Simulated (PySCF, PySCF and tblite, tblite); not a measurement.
**C10H12: a path driven as a shift of bonds, and NMR exchange**

Aim: the barrier and rate of a shift of bonds in C10H12 (`C1=CC=C(C2CC2)CC=C1`), and what it does to NMR lines.

Computed with tblite 0.8.0 (tight binding) and PySCF 2.14.0 (DFT, with response routines of our own); each step states its level. Atoms count from 0 throughout.

### 1 The starting structure

22 atoms, charge 0, multiplicity 1; geometry from: force field or distance geometry start.

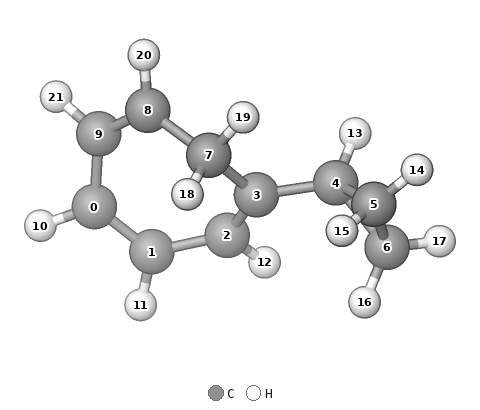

The starting geometry (carbon grey, hydrogen white), atoms numbered.

### 2 GFN2-xTB relaxation, start minimum

What the job is given:

```
{"job": {"xc": "GFN2-xTB", "basis": "xTB", "kind": "relax"}, "charge": 0, "multiplicity": 1}
C      2.634200     0.935900     0.861700
C      1.548000     1.695000     0.565300
C      0.364200     1.256900    -0.107000
C     -0.237500     0.057900    -0.031400
C     -1.479200    -0.273200    -0.755800
C     -2.701900    -0.725400    -0.000400
C     -2.681400     0.633000    -0.642200
C      0.354800    -1.087900     0.796800
C      1.810900    -1.370900     0.541000
C      2.790200    -0.462600     0.561300
H      3.474200     1.411100     1.345000
H      1.574000     2.743900     0.836800
H     -0.119000     2.031500    -0.711100
H     -1.299800    -0.731600    -1.735100
H     -3.320600    -1.483800    -0.444000
H     -2.660100    -0.765800     1.097200
H     -2.634600     1.495700     0.019900
H     -3.292300     0.776100    -1.522400
H      0.175600    -0.916300     1.867900
H     -0.186700    -2.015900     0.557000
H      2.061000    -2.398800     0.346200
H      3.815600    -0.785600     0.380900
```

The run is started by

```
$ OMP_NUM_THREADS=1 python ens_run.py task.json out
```

One launch serves the whole session.

Standard output:

```text
step      E/eV     max force
  0    -746.70289    1.261
  1    -746.74278    0.849
  2    -746.75727    0.266
  3    -746.76799    0.235
  4    -746.77717    0.256
  5    -746.78295    0.194
  6    -746.79052    0.250
  7    -746.79851    0.276
  8    -746.80695    0.231
  9    -746.81371    0.217
 10    -746.81909    0.175
 11    -746.82411    0.188
 12    -746.82930    0.165
 13    -746.83406    0.175
 14    -746.83757    0.124
 15    -746.83978    0.108
 16    -746.84140    0.084
 17    -746.84303    0.098
 18    -746.84482    0.105
 19    -746.84681    0.106
 20    -746.84898    0.114
 21    -746.85155    0.131
 22    -746.85473    0.144
 23    -746.85841    0.151
 24    -746.86224    0.145
 25    -746.86617    0.133
 26    -746.87039    0.140
 27    -746.87497    0.147
 28    -746.87942    0.140
 29    -746.88311    0.133
 30    -746.88624    0.106
 31    -746.88881    0.094
 32    -746.89037    0.077
 33    -746.89122    0.058
 34    -746.89185    0.075
 35    -746.89257    0.074
 36    -746.89355    0.061
 37    -746.89440    0.063
 38    -746.89514    0.068
 39    -746.89597    0.064
 40    -746.89672    0.058
 41    -746.89738    0.061
 42    -746.89801    0.063
 43    -746.89875    0.058
 44    -746.89965    0.065
 45    -746.90066    0.075
 46    -746.90171    0.078
 47    -746.90277    0.079
 48    -746.90380    0.063
 49    -746.90476    0.070
 50    -746.90556    0.054
 51    -746.90620    0.054
 52    -746.90671    0.049
 53    -746.90714    0.050
 54    -746.90747    0.042
 55    -746.90771    0.028
 56    -746.90789    0.034
 57    -746.90805    0.036
 58    -746.90820    0.030
 59    -746.90831    0.026
 60    -746.90838    0.019
 61    -746.90845    0.021
 62    -746.90853    0.029
 63    -746.90864    0.028
 64    -746.90876    0.027
 65    -746.90885    0.023
 66    -746.90890    0.018
 67    -746.90894    0.013
 68    -746.90896    0.013
 69    -746.90899    0.011
 70    -746.90902    0.012
 71    -746.90904    0.012
 72    -746.90908    0.013
 73    -746.90911    0.011
 74    -746.90913    0.011
 75    -746.90915    0.011
 76    -746.90917    0.014
 77    -746.90919    0.011
 78    -746.90921    0.009
 79    -746.90923    0.009
 80    -746.90925    0.011
 81    -746.90927    0.012
 82    -746.90929    0.010
 83    -746.90932    0.012
 84    -746.90934    0.011
 85    -746.90937    0.013
 86    -746.90939    0.013
 87    -746.90942    0.017
 88    -746.90946    0.014
 89    -746.90949    0.013
 90    -746.90952    0.013
 91    -746.90955    0.014
 92    -746.90958    0.015
 93    -746.90959    0.012
 94    -746.90961    0.013
 95    -746.90962    0.010
 96    -746.90964    0.013
 97    -746.90965    0.011
 98    -746.90967    0.010
 99    -746.90969    0.011
100    -746.90971    0.013
101    -746.90974    0.017
102    -746.90979    0.020
103    -746.90986    0.018
104    -746.90993    0.020
105    -746.91002    0.021
106    -746.91015    0.025
107    -746.91033    0.031
108    -746.91048    0.026
109    -746.91057    0.021
110    -746.91065    0.019
111    -746.91072    0.018
112    -746.91082    0.027
113    -746.91092    0.027
114    -746.91103    0.030
115    -746.91112    0.027
116    -746.91123    0.028
117    -746.91140    0.039
118    -746.91152    0.039
119    -746.91170    0.035
120    -746.91183    0.026
121    -746.91193    0.030
122    -746.91203    0.030
123    -746.91213    0.028
124    -746.91230    0.025
125    -746.91237    0.018
126    -746.91251    0.024
127    -746.91257    0.016
128    -746.91260    0.013
129    -746.91263    0.012
130    -746.91267    0.011
131    -746.91268    0.010
132    -746.91270    0.009
133    -746.91272    0.010
134    -746.91274    0.012
135    -746.91276    0.011
136    -746.91279    0.013
137    -746.91281    0.010
138    -746.91284    0.012
139    -746.91287    0.017
140    -746.91289    0.022
141    -746.91293    0.011
142    -746.91296    0.009
143    -746.91303    0.015
144    -746.91306    0.014
145    -746.91318    0.021
146    -746.91338    0.031
147    -746.90746    0.275
148    -746.91357    0.024
149    -746.91369    0.018
150    -746.91051    0.229
151    -746.91392    0.017
152    -746.91410    0.013
153    -746.91304    0.139
154    -746.91463    0.016
155    -746.91419    0.168
156    -746.91517    0.020
157    -746.91565    0.032
158    -746.90671    0.392
159    -746.91593    0.039
160    -746.91616    0.045
161    -746.91018    0.341
162    -746.91652    0.057
163    -746.91677    0.067
164    -746.91613    0.221
165    -746.91738    0.089
166    -746.91765    0.099
167    -746.91818    0.198
168    -746.91910    0.124
169    -746.92015    0.091
170    -746.92442    0.067
171    -746.92077    0.392
172    -746.92737    0.045
173    -746.92920    0.058
174    -746.92758    0.371
175    -746.93244    0.085
176    -746.93435    0.097
177    -746.93270    0.392
178    -746.93863    0.081
179    -746.94089    0.085
180    -746.94210    0.384
181    -746.94795    0.076
182    -746.95055    0.082
183    -746.95273    0.239
184    -746.95630    0.083
185    -746.95760    0.080
186    -746.96002    0.092
187    -746.96111    0.060
188    -746.96201    0.056
189    -746.96267    0.052
190    -746.96332    0.048
191    -746.96394    0.062
192    -746.96464    0.066
193    -746.96526    0.068
194    -746.96589    0.056
195    -746.96669    0.054
196    -746.96774    0.052
197    -746.96872    0.055
198    -746.96931    0.049
199    -746.96970    0.035
200    -746.96998    0.037
201    -746.97023    0.036
202    -746.97045    0.028
203    -746.97060    0.022
204    -746.97071    0.018
205    -746.97079    0.018
206    -746.97087    0.021
207    -746.97097    0.022
208    -746.97105    0.019
209    -746.97110    0.016
210    -746.97112    0.017
211    -746.97110    0.015
212    -746.97114    0.017
213    -746.97116    0.015
214    -746.97121    0.011
215    -746.97124    0.013
216    -746.97129    0.013
217    -746.97133    0.012
218    -746.97136    0.010
219    -746.97139    0.008
220    -746.97141    0.009
221    -746.97143    0.009
222    -746.97145    0.008
223    -746.97146    0.006
224    -746.97147    0.007
225    -746.97148    0.006
226    -746.97149    0.005
227    -746.97149    0.005
228    -746.97150    0.006
229    -746.97151    0.004
230    -746.97151    0.003
231    -746.97151    0.004
232    -746.97151    0.003
233    -746.97152    0.002
```

Hardware: 1 thread of Arm Neoverse V1, shared host.

Relaxing gained 0.269 eV and moved the atoms by 1.09 Å on average (rms).

### 3 Relaxed scan, to the middle

What the job is given:

```
{"job": {"xc": "GFN2-xTB", "basis": "xTB", "coordinate": [["d", [18, 7], 1], ["d", [18, 0], -1]], "kind": "drive"}, "charge": 0, "multiplicity": 1}
C      2.465004     0.951916     0.911601
C      1.266559     1.496206     1.224686
C      0.000258     1.046098     0.731375
C     -0.319420    -0.235013     0.462380
C     -1.556990    -0.643419    -0.229645
C     -2.845930     0.122505    -0.060974
C     -2.121117     0.179729    -1.362085
C      0.631307    -1.317476     0.888498
C      1.776545    -1.188645    -0.061801
C      2.640470    -0.170771     0.037255
H      3.363983     1.469472     1.222146
H      1.257919     2.431043     1.772589
H     -0.726991     1.826873     0.550092
H     -1.663268    -1.717287    -0.330449
H     -3.762991    -0.444526    -0.004861
H     -2.836293     0.993370     0.575573
H     -1.602023     1.090123    -1.620052
H     -2.538900    -0.340970    -2.210504
H      0.972801    -1.126469     1.909791
H      0.172339    -2.303510     0.837549
H      1.892724    -1.943284    -0.826421
H      3.523602    -0.156580    -0.588839
```

Standard output:

```text
point  coordinate     E/eV
  0     -1.511     -746.96083
  1     -1.368     -746.92945
  2     -1.228     -746.87260
  3     -1.087     -746.78796
  4     -0.950     -746.67263
  5     -0.811     -746.52381
  6     -0.671     -746.34343
  7     -0.524     -746.13485
  8     -0.371     -745.91166
  9     -0.195     -745.71179
 10     -0.004     -745.61325
```

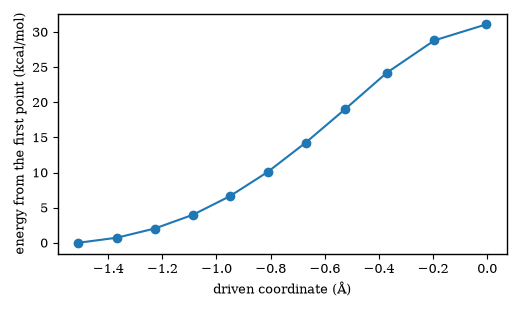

Energy along the scan.

### 4 Relaxed scan, from the middle, back

What the job is given:

```
{"job": {"xc": "GFN2-xTB", "basis": "xTB", "coordinate": [["d", [18, 7], 1], ["d", [18, 0], -1]], "kind": "drive"}, "charge": 0, "multiplicity": 1}
C      2.197254     0.506422     1.391283
C      1.211294     1.461004     1.045901
C      0.096881     1.101304     0.312084
C     -0.249057    -0.237349     0.148746
C     -1.633498    -0.642467    -0.175959
C     -2.827611     0.225623     0.128649
C     -2.387238     0.047940    -1.285635
C      0.714378    -1.232747     0.473864
C      1.998662    -1.123734    -0.274027
C      2.801698    -0.201706     0.229417
H      2.882861     0.790273     2.186413
H      1.237825     2.450414     1.484234
H     -0.619261     1.868502     0.056531
H     -1.795386    -1.711568    -0.094339
H     -3.734762    -0.264048     0.451209
H     -2.655580     1.177381     0.607097
H     -1.898201     0.873294    -1.780282
H     -2.987561    -0.559508    -1.945853
H      1.330358    -0.588507     1.556823
H      0.330405    -2.242972     0.604448
H      2.175846    -1.723899    -1.151052
H      3.765932     0.096705    -0.147385
```

Standard output:

```text
point  coordinate     E/eV
  0     -0.206     -745.72297
  1     -0.383     -745.93037
  2     -0.544     -746.16357
  3     -0.693     -746.37069
  4     -0.840     -746.55761
  5     -0.982     -746.70152
  6     -1.127     -746.81278
  7     -1.271     -746.89100
```

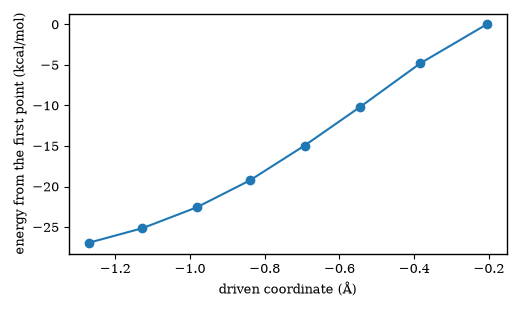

Energy along the scan.

### 5 Relaxed scan, from the middle, on

job is that of step 4.

Standard output:

```text
point  coordinate     E/eV
  0      0.193     -745.69330
  1      0.375     -745.89168
  2      0.537     -746.11396
  3      0.689     -746.32364
  4      0.836     -746.50599
  5      0.980     -746.65032
  6      1.126     -746.76285
  7      1.272     -746.84195
```

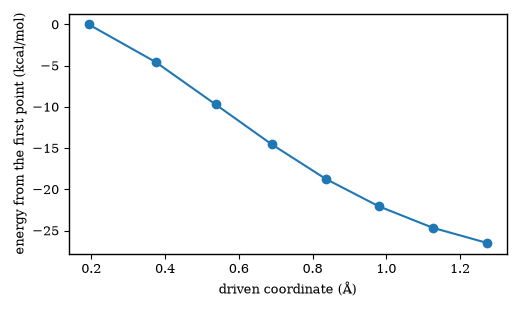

Energy along the scan.

### 6 Nudged elastic band, leg 1

What the job is given:

```
{"job": {"xc": "GFN2-xTB", "basis": "xTB", "kind": "neb"}, "charge": 0, "multiplicity": 1}
C      2.462518     0.963982     0.899842
C      1.263346     1.507143     1.212603
C     -0.002347     1.052337     0.722189
C     -0.318466    -0.230706     0.457700
C     -1.553778    -0.644775    -0.234932
C     -2.851842     0.101040    -0.045993
C     -2.135713     0.188439    -1.350399
C      0.633782    -1.308995     0.890606
C      1.777731    -1.183476    -0.061472
C      2.639270    -0.162866     0.031115
H      3.360783     1.485527     1.206005
H      1.253694     2.444407     1.756450
H     -0.731670     1.830615     0.538174
H     -1.646341    -1.718310    -0.351133
H     -3.761076    -0.478859     0.007051
H     -2.848566     0.961654     0.604544
H     -1.630694     1.109841    -1.596923
H     -2.550979    -0.323939    -2.205087
H      0.975659    -1.110412     1.910276
H      0.176406    -2.296074     0.846728
H      1.894633    -1.941888    -0.822260
H      3.521603    -0.150329    -0.596096
```

Standard output:

```text
image   E - E0 / eV
  0       0.0000
  1       0.0338
  2       0.2665
  3       1.3738
  4       0.2900
  5       0.0660
  6       0.0395
```

The run did not converge, so its numbers are no properties of the molecule.

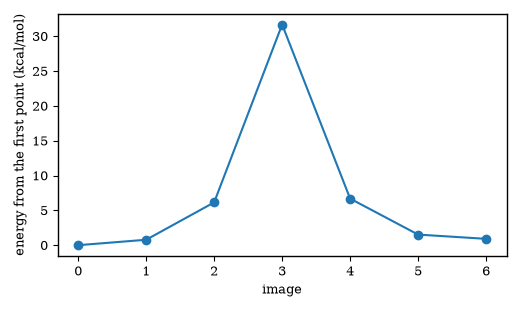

Energy along the band.

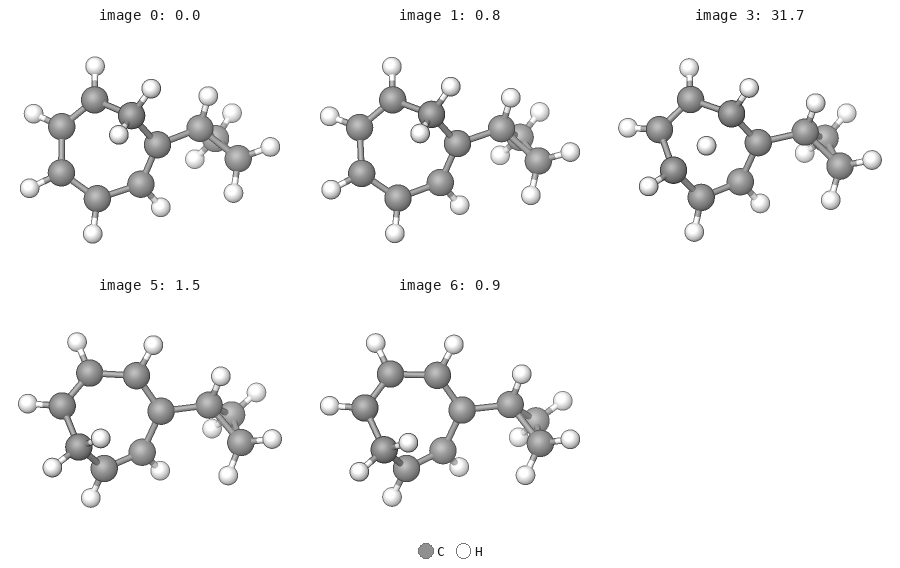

Images along the band, with energies in kcal/mol.

### 7 Saddle search, leg 1

What the job is given:

```
{"job": {"xc": "GFN2-xTB", "basis": "xTB", "kind": "saddle"}, "charge": 0, "multiplicity": 1}
C      2.199289     0.503224     1.217548
C      1.213328     1.457806     0.872166
C      0.098915     1.098106     0.138349
C     -0.247023    -0.240547    -0.024989
C     -1.631464    -0.645665    -0.349694
C     -2.825576     0.222425    -0.045086
C     -2.385204     0.044742    -1.459370
C      0.716412    -1.235945     0.300129
C      2.000697    -1.126932    -0.447762
C      2.803732    -0.204904     0.055682
H      2.884896     0.787075     2.012678
H      1.239859     2.447216     1.310500
H     -0.617226     1.865304    -0.117204
H     -1.793352    -1.714766    -0.268074
H     -3.732727    -0.267246     0.277474
H     -2.653546     1.174182     0.433362
H     -1.896166     0.870096    -1.954017
H     -2.985526    -0.562706    -2.119588
H      1.332393    -0.591705     1.383088
H      0.332440    -2.246170     0.430713
H      2.177881    -1.727097    -1.324787
H      3.767967     0.093507    -0.321120
```

Standard output:

```text
step      E/eV     max force
  0    -745.61325   0.1336
  1    -745.61545   0.0415
  2    -745.61611   0.0654
  3    -745.61634   0.0055
  4    -745.61636   0.0066
  5    -745.61637   0.0041
lowest wavenumbers (cm-1): -1429.1 60.8 131.8 190.2 281.0 307.9
```

Point group C1; 1 imaginary mode, 1429i cm⁻¹, carried by H18. Steps downhill from it reached both ends.

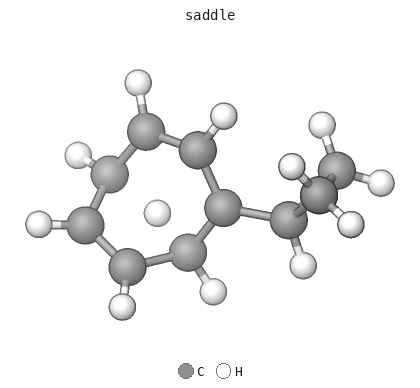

The saddle point.

### 8 Shieldings, start: PBE0/pcSseg-1

What the job is given:

```
{"job": {"kind": "nmr", "xc": "PBE0", "basis": "pcSseg-1", "pop": false}, "charge": 0, "multiplicity": 1}
C      2.465004     0.951916     0.911601
C      1.266559     1.496206     1.224686
C      0.000258     1.046098     0.731375
C     -0.319420    -0.235013     0.462380
C     -1.556990    -0.643419    -0.229645
C     -2.845930     0.122505    -0.060974
C     -2.121117     0.179729    -1.362085
C      0.631307    -1.317476     0.888498
C      1.776545    -1.188645    -0.061801
C      2.640470    -0.170771     0.037255
H      3.363983     1.469472     1.222146
H      1.257919     2.431043     1.772589
H     -0.726991     1.826873     0.550092
H     -1.663268    -1.717287    -0.330449
H     -3.762991    -0.444526    -0.004861
H     -2.836293     0.993370     0.575573
H     -1.602023     1.090123    -1.620052
H     -2.538900    -0.340970    -2.210504
H      0.972801    -1.126469     1.909791
H      0.172339    -2.303510     0.837549
H      1.892724    -1.943284    -0.826421
H      3.523602    -0.156580    -0.588839
```

Standard output:

```text
coarse grid: 18304 points
cycle   1  E = -387.5731788784  dE =  1.709e+00  |g| = 4.376e-01  |ddm| = 4.405e+00
cycle   2  E = -387.5712512698  dE =  1.928e-03  |g| = 4.679e-01  |ddm| = 9.856e-01
cycle   3  E = -387.6280433905  dE = -5.679e-02  |g| = 5.753e-02  |ddm| = 5.350e-01
cycle   4  E = -387.6281920854  dE = -1.487e-04  |g| = 5.113e-02  |ddm| = 1.073e-01
cycle   5  E = -387.6288956387  dE = -7.036e-04  |g| = 7.450e-03  |ddm| = 5.855e-02
cycle   6  E = -387.6289091821  dE = -1.354e-05  |g| = 1.439e-03  |ddm| = 1.106e-02
cycle   7  E = -387.6289096610  dE = -4.789e-07  |g| = 3.946e-04  |ddm| = 1.978e-03
final grid: 176544 points
cycle   8  E = -387.6916370263  dE = -7.848e-05  |g| = 9.567e-03  |ddm| = 5.745e-02
cycle   9  E = -387.6916332136  dE =  3.813e-06  |g| = 1.044e-02  |ddm| = 2.070e-02
cycle  10  E = -387.6916615709  dE = -2.836e-05  |g| = 1.007e-03  |ddm| = 1.147e-02
cycle  11  E = -387.6916617290  dE = -1.581e-07  |g| = 6.265e-04  |ddm| = 1.727e-03
cycle  12  E = -387.6916618338  dE = -1.048e-07  |g| = 8.564e-05  |ddm| = 6.951e-04
cycle  13  E = -387.6916618352  dE = -1.391e-09  |g| = 4.512e-05  |ddm| = 1.325e-04
cycle  14  E = -387.6916618357  dE = -5.176e-10  |g| = 5.165e-06  |ddm| = 4.539e-05
converged SCF energy = -387.6916618357

GIAO shielding tensors (ppm)
atom      isotropic    diamagn.    paramagn.     s11        s22        s33       span
  0 C       53.136     255.248    -202.112    -57.181     51.959    164.630    221.811
  1 C       49.837     254.085    -204.249    -63.697     47.276    165.931    229.629
  2 C       69.568     256.458    -186.891    -31.585     73.761    166.526    198.112
  3 C       42.867     258.043    -215.176    -59.883     32.303    156.182    216.064
  4 C      166.770     245.698     -78.929    133.442    144.147    222.720     89.278
  5 C      171.162     255.981     -84.819    139.335    171.954    202.198     62.863
  6 C      167.886     251.795     -83.910    128.884    171.746    203.027     74.143
  7 C      145.692     246.806    -101.113    126.431    143.691    166.955     40.524
  8 C       65.438     257.204    -191.766    -13.822     40.150    169.987    183.809
  9 C       55.262     254.486    -199.225    -54.738     60.235    160.288    215.026
 10 H       24.870      28.916      -4.046     21.824     25.529     27.256      5.431
 11 H       24.701      30.078      -5.377     21.325     25.588     27.191      5.866
 12 H       25.990      34.918      -8.928     21.514     24.441     32.015     10.501
 13 H       30.487      33.170      -2.683     22.486     30.383     38.591     16.105
 14 H       30.677      30.429       0.248     24.616     26.478     40.937     16.321
 15 H       30.904      32.578      -1.675     25.096     29.372     38.242     13.146
 16 H       31.452      32.265      -0.813     26.249     30.263     37.844     11.595
 17 H       30.821      30.494       0.327     25.108     26.339     41.015     15.907
 18 H       30.323      30.778      -0.455     25.502     26.593     38.874     13.372
 19 H       28.539      32.229      -3.689     23.416     28.497     33.703     10.287
 20 H       26.297      31.960      -5.663     21.242     27.680     29.968      8.726
 21 H       25.190      29.961      -4.771     22.216     25.343     28.013      5.796
```

It took 42 s on 1 thread of Arm Neoverse V1, shared host; peak memory 1.1 GiB.

Key values: HOMO -6.08 eV, LUMO -0.69 eV; dipole 1.06 D.

[end of part 1 of 3]
